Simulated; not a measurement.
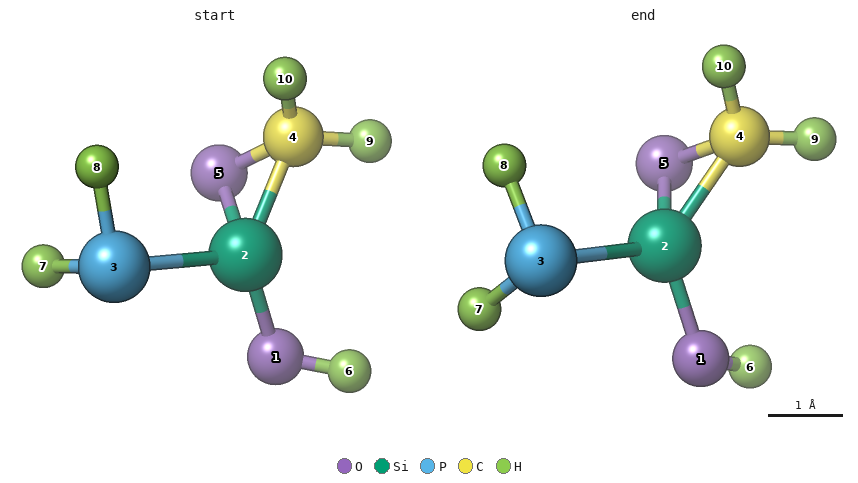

The structure of CH₅O₂PSi before (left) and after (right) a relaxation, at one scale.

A ball-and-stick model, seen at a tilt.

The run was meant to prepare an end point of a later path (torsion) calculation, from a guessed geometry; whether the relaxed structure still is that end point isn't judged here.

The calculation used an electronic-structure code, RKS B3LYP/def2-SVP. Settings: no spin polarisation; force threshold 0.015 eV/Å; at most 40 steps.

Question: Describe what moved and what it gained.

Answer: Over 11 accepted moves (12 points after the start) the energy falls by 1.078 eV. The largest force component goes from 4.4 to 0.0084 eV/Å. The line search rejected the trial step at point 3 of the run, counted from 0. The atom that moves furthest after the best rigid fit is H7 (0.69 Å). By element the largest moves are H 0.69 Å, O 0.30 Å, C 0.26 Å, P 0.24 Å, Si 0.21 Å. Near-neighbour distances that change, for instance: C4–O5 1.360 → 1.503 Å, Si2–P3 2.136 → 2.248 Å, O1–H6 1.031 → 0.966 Å, C4–H10 1.040 → 1.100 Å. Bond angles that change, for instance: P3–Si2–O5 104.4° → 122.9°, O5–C4–H10 123.5° → 112.9°, Si2–C4–H9 112.4° → 122.6°.

Run time: the B3LYP/def2-SVP relaxation behind this (10 atoms in its input) took 29 s of wall time on 2 threads of AMD EPYC 7B13 (Zen 3), with a peak memory of 0.24 GiB. The command was `dft run input.yaml --threads 2 --pin off --max-ram 3072MiB --backend cpu --events-out ev --progress --plain --runs-dir out`. The host was shared, so the time is rough. The program was a development build.
